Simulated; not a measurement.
# The crystal structure of RhSb

RhSb in the cubic space group Fm3̄m, with a = 5.305 Å. The picture shows the structure after relaxing cell and atoms with LDA.

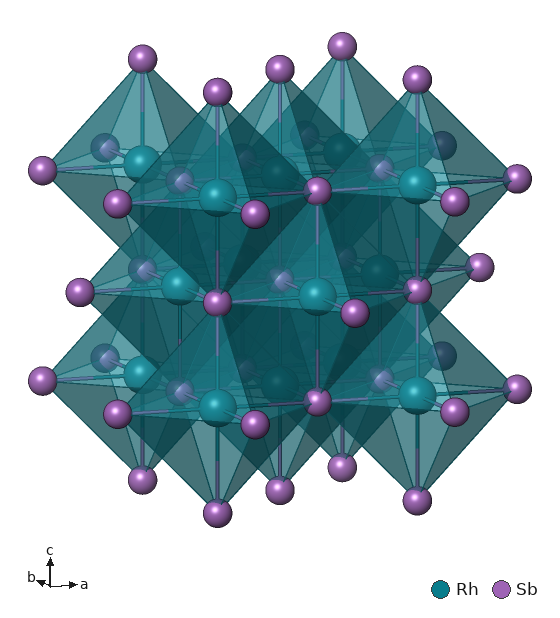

The Rh atoms sit inside the shaded polyhedra. The frame is the conventional cell. Atoms beyond the cell are drawn where they complete the neighbours of those inside.

Around each Rh lie six Sb, at the corners of a regular octahedron, 2.65 Å away. The RhSb₆ octahedra share edges and corners with one another. Each Sb is bound to six Rh. The bonds link all atoms into one three-dimensional net.

The conventional cell holds 4 formula units in 149.3 Å³, which makes a density of 9.99 g/cm³. The structure was constructed for the calculation and doesn't come from an experiment.

Measured cost: 9.6 s on 2 threads of Arm Neoverse V1, shared host (cell relaxation, LDA, SbRh, 2 atoms, k-mesh 14×14×14, cutoff 420 eV).
